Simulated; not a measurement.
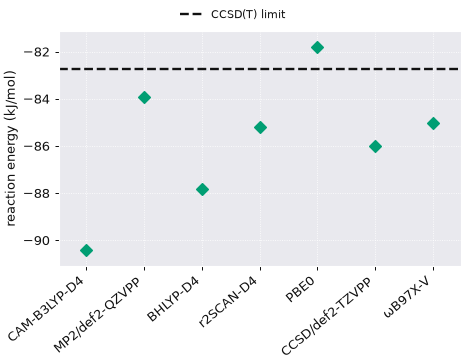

Electronic reaction energy of CH₆AlClSi ([SiH3][CH2][AlH][Cl]) + NH₃ (N) → AlNH₃Cl ([NH2][AlH][Cl]) + CH₆Si (C[SiH3]) (SMILES in brackets) at several levels (functionals in def2-TZVPP unless a basis is named), isolated molecules at PBE0-D4 triple-zeta geometries, minima by their frequencies, no zero-point or thermal terms. The line is frozen-core CCSD(T) at the basis limit (MP2 extrapolated from triple and quadruple zeta, plus CCSD(T) less MP2 in a smaller set). No dispersion term is added to PBE0. The distance of MP2/def2-QZVPP and CCSD/def2-TZVPP to the limit includes basis error.

What range do the values span, the line included?

From −90.4 kJ/mol (CAM-B3LYP-D4) to −81.8 kJ/mol (PBE0).

What do zero-point energy and temperature add?

Zero-point change 2.5 kJ/mol; at 298.15 K and 1 bar the CCSD(T) limit plus thermal terms gives an enthalpy of reaction of −83.3 and a free energy of −81.0 kJ/mol (harmonic PBE0-D4 modes, ideal gas).

Note: one conformer of each flexible molecule.
